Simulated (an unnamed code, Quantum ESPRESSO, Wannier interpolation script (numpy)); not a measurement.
**Turning the moments of 1 ML Ni on Pt(111), fcc site, 1 substrate layers**

The moments of 1 ML Ni on Pt(111), fcc site, 1 substrate layers are set along different axes. Does the Hall vector follow them, and does its size change?

Method: PBE, plane waves, spinors with spin–orbit coupling; Wannier interpolation on the unnamed code's states.

**1. Starting point**

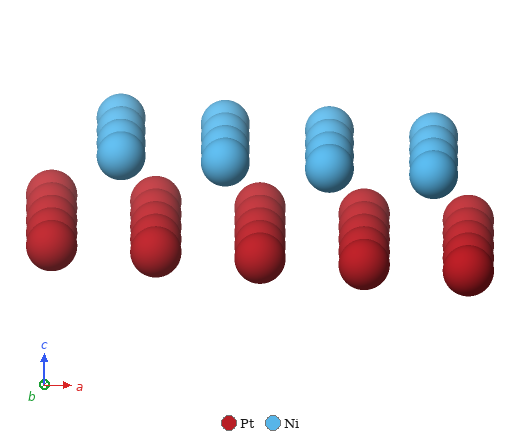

The starting structure, seen nearly edge on (platinum red, nickel blue). 4×4×1 cells are drawn. Some periodic images of atoms are drawn too.

The cell holds 2 atoms: 1 Pt and 1 Ni. Its edges and angles: a = 2.773 Å, b = 2.773 Å, c = 16.082 Å, α = 90.0°, β = 90.0°, γ = 120.0°. pseudomorphic film on a typed substrate lattice, hard-sphere layer spacings, unrelaxed, 14 A of vacuum. Vacuum lies along c.

 

**2. SCF on spinors, the unnamed code**

Without spin–orbit coupling the anomalous Hall conductivity of a collinear magnet vanishes, so the run uses two-component states. It also sets the energy scale for the windows of the Wannier step. With the coupling on, the direction of the moments lowers the symmetry and decides which components may be finite. A path through the zone is solved too, as a test for the model.

Starting order: parallel moments, majority spin along (0.00, 0.00, 1.00).

The input, input.yaml:

```yaml
crystal:
  lattice:
    - [2.773131, 0.0, 0.0]
    - [-1.386566, 2.401602, 0.0]
    - [0.0, 0.0, 16.082169]
  atoms:
    - { symbol: Pt, position: [0.0, 0.0, 0.435265] }
    - { symbol: Ni, position: [0.666667, 0.333333, 0.564735], spin: 1.0, spin_axis: [0.0, 0.0, 1.0] }
kpoints:
  mp_grid: { grid: [9, 9, 1] }
  band_path:
    path:
      - [0.0, 0.0, 0.0]
      - [0.4999999692, -7.91e-08, 0.0]
      - [0.3333333128, 0.3333332748, 0.0]
      - [0.0, 0.0, 0.0]
    npoints: 15
scf:
  occupations: { method: fermi_dirac, width: 0.05 }
  n_extra_bands: 18
  max_iter: 120
hamiltonian:
  xc: pbe
  pseudopotentials: { kind: nc_fr }
magnetization:
  noncollinear: true
  spin_orbit: true
basis:
  ecutwfc: 1070.0
output:
  write_bands: true
  eigenvalues: true
checkpoint:
  write: ck
```

Run with:

```sh
$ dft run input.yaml --threads 2 --pin off --max-ram 6144MiB --backend cpu --events-out ev --progress --plain --runs-dir out
```

Numbers of over 12 decimals in the logs are rounded to 6 here.

What it wrote:

```text
[...]
k-point 0: bands = [... 32 lower, 0.2733, 0.4300, 0.7227, 0.7440, 0.8219, 1.1075, 1.4549, 1.6895, ... 14 higher]
  k-point 1: bands = [... 32 lower, 0.2121, 0.4519, 0.6631, 0.7692, 0.9268, 0.9937, 1.2029, 1.5888, ... 14 higher]
  k-point 2: bands = [... 32 lower, 0.2569, 0.3226, 0.7331, 0.8547, 0.9479, 1.3955, 1.6335, 1.8082, ... 14 higher]
  k-point 18: bands = [... 32 lower, 0.6315, 0.9777, 1.3103, 1.3735, 5.4712, 5.6885, 6.5337, 6.6624, ... 14 higher]
[key lines of the parts left out:]
SCF converged after 28 iterations
Magnetization: |M| = 1.0777 μB,  M = (+0.0000, -0.0000, +1.0777) μB
Free energy (F): -8123.376042 eV
Fermi energy:    1.374856 eV
```

The job ended after 2.6 min (2 threads of Arm Neoverse V2, shared host; peak memory 1.4 GiB; 5.1 min of CPU time).

Read from the output:

* Fermi energy: 1.375 eV
* magnetization: 1.078 μB

The run ends ferromagnetic, in the typed pattern.

The cutoff lies under the one recommended for these potentials, to save time; total energies need not be converged at it.

**3. Overlaps and projections**

The dense sums are done on a tight-binding model made from this coarse mesh. The frozen window covers the Fermi energy, where the model has to be best; the outer window reaches high to give the trial orbitals states to project on.

Trial orbitals: Pt 6s, Pt 6p, Pt 5d, Ni 4s, Ni 4p and Ni 3d (36 spinor functions). The windows are counted from the Fermi energy of the run before: outer to 38.0 eV above it, frozen to 3.0 eV.

input.yaml, the sections that differ from step 2:

```yaml
kpoints:
  mp_grid: { grid: [9, 9, 1] }
checkpoint:
  read: ck
  post_process_only: true
output:
  wannier:
    kmesh: [6, 6, 1]
    projections:
      - { species: Pt, l: s, shell: 6 }
      - { species: Pt, l: p, shell: 6 }
      - { species: Pt, l: d, shell: 5 }
      - { species: Ni, l: s, shell: 4 }
      - { species: Ni, l: p, shell: 4 }
      - { species: Ni, l: d, shell: 3 }
    seedname: w
    disentanglement:
      window: [-6.78, 39.37]
      frozen_window: [-6.78, 4.37]
      conv_tol: 1.0e-07
      mix: 1.0
    minimise: true
    conv_tol: 1.0e-05
    max_iter: 1500
    write_tb: true
    ahc: { kmesh: [18, 18, 1], sigma_tolerance_s_per_cm: 50.0 }
# crystal, scf, hamiltonian, magnetization, basis: as in step 2
```

What it wrote:

```text
[...]
Pt: the file doesn't list 6p, so it is added from the neutral free atom
Ni: the file doesn't list 4p, so it is added from the neutral free atom
[...]
Crystal: 2 atoms, lattice volume = 107.107 Å³
Basis set: ecut = 1070 eV, 8599 PW (Γ)
Bands: 54, of which v1, the nominal top of the filled ones, is band 36 counted from 1 (35 counted from 0)
Symmetry: 3 space group operations + 3 with time reversal
[...]
WARN: <dir> 28 periodic images of 28 elements of H(R) lie 4.88e-4 to 1.95e-3 Å beyond their element's nearest image, near the 9.77e-4 Å window within which an element is shared among its images; whether they share it moves the interpolated H(k) by 2.6e-3 eV (Frobenius norm, root mean square over the Brillouin zone); at the model's own mesh points H(k) does not change
[key lines of the parts left out:]
Magnetization: |M| = 1.0777 μB,  M = (+0.0000, -0.0000, +1.0777) μB
Free energy (F): -8123.376042 eV
Fermi energy:    1.374856 eV
```

The job ended after 8.9 min (2 threads; peak memory 2.8 GiB).

Numbers from this step:

```
gauge-invariant spread                         : 27.28 Å²
total spread                                   : 33.79 Å²
line searches of the spread                    : 111
subspace iterations                            : 1083
mean miss of frozen states between mesh points : 0.01455 eV
```

The run warns that some states missed the solver's threshold; the test on the path below shows whether that reached the model.

**4. Berry-phase sums**

The Berry curvature peaks sharply where spin–orbit coupling splits states near the Fermi energy, so the sum is repeated on finer meshes, and a temperature smooths the occupation step.

A script picks the subspace from the projections, lowers the spread by a short descent, and takes spin and orbital operators from the orthonormalised projections. Pairs of states closer than 0.02 eV are damped in the spin and orbital sums (the key broadening serves the optics alone). Meshes are rounded to multiples of the Wannier mesh, and the results are averaged over the point group, which imposes its zeros and equalities. The tops of the windows are set anew from the energies on the Wannier mesh. The cell holds 16.1 Å along the normal, vacuum included. Logs give S/cm of that cell; tables and results give the sheet's conductance, and components with a current or field along the normal have no meaning. The axis is that of the majority spin, which the programs print as a positive magnetization.

The input, berry.in:

```
seed = w
model = projections
fermi_energy = 1.37486
temperature = 300
threads = 2
electrons = 20
moments = 0.000 0.000 0.190  0.000 -0.000 0.869
meshes = 66 66 1  144 144 1  216 216 1
reduce_mesh = true
outer_window = -6.78 39.30
frozen_window = -6.78 4.37
subspace_iterations = 15
spread_steps = 150
start = atomic
broadening = 0.05
plane = -0.5 -0.5 -0.0  1 0 0  0 1 0
plane_points = 61
node_window = 0.2
node_mesh = 14
tight_binding_limit = true
bands_file = bands.tsv
path = 0 0 0  0.49999997 -7.91e-08 0  0.33333331 0.33333327 0  0 0 0
check_window = 1.5
```

Run with:

```sh
$ python berry.py berry.in
```

What it wrote:

```text
Wannier interpolation of Berry-phase quantities

 bands 172, functions 36, k-points 36 (6 6 1), neighbours 8
 states in the outer window: 120 to 154; frozen: 20 to 26
 subspace: Omega_I = 27.2581 A^2 after 15 iterations; least singular value of the projections 6.92e-02; spread descent 150 steps; share on the trial orbitals 0.9651
 total spread 34.4250 A^2
   n      centre (A)                     spread (A^2)
   1   -0.0561   -0.0344    7.2344     0.8755
   2   -0.0526   -0.0391    7.2253     0.8725
   3   -0.1297   -0.1061    5.9179     1.3342
   4   -0.1300   -0.1607    5.9430     1.3428
   5    0.3608    0.0688    6.6327     1.1567
   6    0.3777    0.0663    6.6280     1.1721
[...]
sums are averaged over 6 operations of the point group (3 with time reversal)
 Fermi level of the model for 20 electrons at 300 K: 1.3837 eV (+9 meV from the typed one)

 bands on the path within 1.5 eV of the Fermi level: miss against the run's own, r.m.s. 9.8 meV, largest 130 meV (931 levels)
 model ready after 16 s

 anomalous Hall conductivity at the Fermi level (S/cm)
   mesh            T = 0: yz          zx          xy    |  T: yz          zx          xy       seconds   points summed
   66   66    1          0.0         0.0       368.3  |         0.0         0.0       366.1       5.3      4356
  144  144    1          0.0         0.0       402.4  |         0.0         0.0       361.9       4.9      3924
  216  216    1          0.0         0.0       399.4  |         0.0         0.0       360.9      10.2      8460
 mesh 66 66 1: spin Hall z:xy x:yz y:zx     433.6      13.3      25.9; orbital    1048.3    -305.3     330.7; Nernst   0.000   0.000  -1.616
 mesh 144 144 1: spin Hall z:xy x:yz y:zx     433.5      12.8      25.3; orbital    1041.5    -305.2     330.4; Nernst   0.000   0.000  -1.595
 mesh 216 216 1: spin Hall z:xy x:yz y:zx     433.6      12.8      25.1; orbital    1041.4    -305.2     331.3; Nernst   0.000   0.000  -1.590
 without the off-diagonal position elements, mesh 144 144 1, at T:         0.0         0.0       363.2
 largest part removed by the averaging on the shifted mesh 66 66 1 (noise of model and mesh): ahc 1, shc 8, ohc 13

 at the Fermi level, T = 300 K: states below 20.000, density of states 2.824 /eV a cell
 anomalous Nernst conductivity yz zx xy (A/(m K)):     0.000     0.000    -1.590
 plasma energies xx yy zz (eV):    3.111    3.111    0.000
 spin moment of the model (muB):    0.000    0.000    1.127
 orbital moment about the atoms (muB):   0.0000   0.0000   0.1521
 spin Hall conductivity ((hbar/e) S/cm); rows current, columns field
   x      -100.2        0.0        0.0
             0.0      100.2       12.8
             0.0      -25.1        0.0
   y         0.0      100.2      -12.8
           100.2        0.0        0.0
            25.1        0.0        0.0
   z         0.0      433.6        0.0
          -433.6        0.0        0.0
             0.0        0.0        0.0
 orbital (atom-centred) Hall conductivity ((hbar/e) S/cm); rows current, columns field
   x       -89.3        0.0        0.0
             0.0       89.3     -305.2
             0.0     -331.3        0.0
   y         0.0       89.3      305.2
            89.3        0.0        0.0
           331.3        0.0        0.0
   z         0.0     1041.4        0.0
         -1041.4        0.0        0.0
             0.0        0.0        0.0
 Berry curvature dipole D_ab:   0.0000   0.0098   0.0000  -0.0098   0.0000   0.0000   0.0000   0.0000   0.0000

[...]
curvature map on 61 x 61 points: largest |Omega| x y z (A^2)       17.1       15.7      203.6

 touching points of neighbouring bands within 0.2 eV: 0 found (0 s; the search isn't exhaustive)
    k (fractional)              lower band  E-EF (eV)  Chern number

 done after 43 s
```

Elapsed: 44 s, on 2 threads; peak memory 0.67 GiB; 69 s of CPU time.

The model follows the run's bands within 1.5 eV of the Fermi energy to 9.8 meV r.m.s. and 130 meV at worst, inside the 50 and 400 meV that were set as limits.

On the meshes from coarse to fine the Hall conductance at 300 K reads 1.520, 1.502 and 1.498 e²/h. The last step changes it by under 1 %, so at the Fermi energy the sum has settled for this model.

On the meshes from coarse to fine the spin Hall component z:xy at 300 K reads 1.800, 1.800 and 1.800 (hbar/e) e²/h. The last step changes it by under 1 %, so at the Fermi energy the sum has settled for this model.

T = 300 K, mesh [216, 216, 1]. Table of anomalous Hall conductivity, xy by shift of the Fermi energy, zero at the neutral filling:

```csv
shift of the Fermi energy (eV),"anomalous Hall conductivity, xy (e²/h)"
-1.4,-0.536
-1.2,-0.780
-1.0,-3.39
-0.8,0.982
-0.6,-2.11
-0.4,-2.35
-0.2,-1.34
0.0,1.50
0.2,2.06
0.4,0.235
0.6,0.454
0.8,0.486
1.0,0.237
1.2,-0.0580
1.4,-0.0690
```

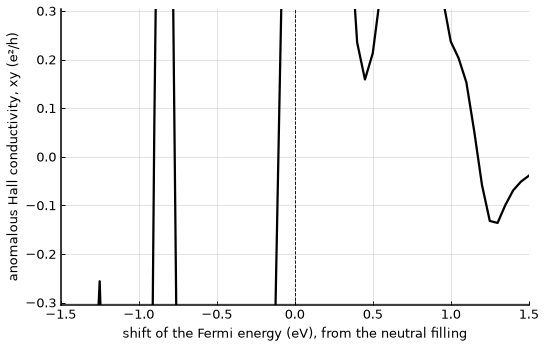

Anomalous Hall conductivity, xy, plotted against shift of the Fermi energy.

T = 300 K, mesh [216, 216, 1]. The spin Hall conductivity, z:xy by shift of the Fermi energy, zero at the neutral filling:

| shift of the Fermi energy (eV) | spin Hall conductivity, z:xy ((hbar/e) e²/h) |
| --- | --- |
| -1.50 | 0.589 |
| -1.25 | -0.468 |
| -1.00 | -1.00 |
| -0.75 | 1.67 |
| -0.50 | 0.139 |
| -0.25 | 1.22 |
| 0.00 | 1.80 |
| 0.25 | 2.43 |
| 0.50 | 1.72 |
| 0.75 | 0.987 |
| 1.00 | 0.438 |
| 1.25 | 0.375 |
| 1.50 | 0.413 |

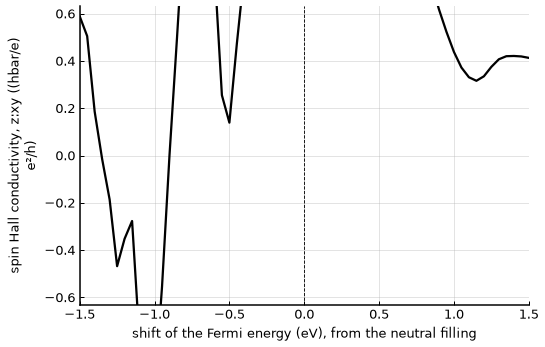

Spin Hall conductivity, z:xy against shift of the Fermi energy.

**5. The state with spin–orbit coupling, the unnamed code**

The moments are set along another axis, and the chain is run anew.

Starting order: parallel moments, majority spin along (1.00, 0.00, 0.00).

input.yaml, the sections that differ from step 3:

```yaml
crystal:
  lattice:
    - [2.773131, 0.0, 0.0]
    - [-1.386566, 2.401602, 0.0]
    - [0.0, 0.0, 16.082169]
  atoms:
    - { symbol: Pt, position: [0.0, 0.0, 0.435265] }
    - { symbol: Ni, position: [0.666667, 0.333333, 0.564735], spin: 1.0, spin_axis: [1.0, 0.0, 0.0] }
kpoints:
  mp_grid: { grid: [9, 9, 1] }
  band_path:
    path:
      - [0.0, 0.0, 0.0]
      - [0.4999999692, -7.91e-08, 0.0]
      - [0.3333333128, 0.3333332748, 0.0]
      - [0.0, 0.0, 0.0]
    npoints: 15
output:
  write_bands: true
  eigenvalues: true
checkpoint:
  write: ck
# scf, hamiltonian, magnetization, basis: as in step 3
```

Run with:

```sh
$ dft run input.yaml --threads 2 --pin off --max-ram 6144MiB --backend cpu --events-out ev --progress --plain --runs-dir out
```

What it wrote:

```text
[...]
Crystal: 2 atoms, lattice volume = 107.107 Å³
Basis set: ecut = 1070 eV, 8599 PW (Γ)
Bands: 54, of which v1, the nominal top of the filled ones, is band 36 counted from 1 (35 counted from 0)
Symmetry: 2 space group operations
[...]
k-points: 45 of 81
Projection manifold: j_resolved (fully-relativistic pseudo-atomic orbitals)
[...]
k-point 0: bands = [... 32 lower, 0.2359, 0.4638, 0.7159, 0.7223, 0.9388, 0.9454, 1.5934, 1.5946, ... 14 higher]
  k-point 1: bands = [... 32 lower, 0.2309, 0.4463, 0.6274, 0.8152, 0.8343, 1.0228, 1.1929, 1.5810, ... 14 higher]
  k-point 2: bands = [... 32 lower, 0.1799, 0.3129, 0.7238, 0.8906, 0.9620, 1.2975, 1.6451, 1.8189, ... 14 higher]
  k-point 44: bands = [... 32 lower, 0.6447, 1.0419, 1.1745, 1.5935, 2.0920, 2.3995, 3.7627, 4.0123, ... 14 higher]
[key lines of the parts left out:]
SCF converged after 25 iterations
Magnetization: |M| = 1.0794 μB,  M = (+1.0794, +0.0000, -0.0000) μB
Free energy (F): -8123.377805 eV
Fermi energy:    1.370957 eV
```

The job ended after 4.8 min (2 threads; peak memory 1.7 GiB).

This step gave:

| Item | Value |
| --- | --- |
| Fermi energy | 1.371 eV |
| magnetization | 1.079 μB |

The run ends ferromagnetic, in the typed pattern.

(Part 1 of 2 ends here.)

[Logs and program files are shortened in this print: banners, set-up blocks, solver, clock and traceback lines can be left out without a mark of their own.]

[Logs are printed without paths, hosts, clocks, repeated set-up lines and the standing remarks that a program may print on its own settings, such as how far it seeks lower states.]

[Hosts, paths, dates, database ids (printed as entryN), source tags and the programs' standing remarks are cut or masked in the printed files.]

[Where a cell is said to come from a database of computed structures, the database is the Materials Project.]

[Lattice constants of own cells that a recipe calls measured were typed without a cited source.]

[This study's Quantum ESPRESSO runs used version 7.5.]
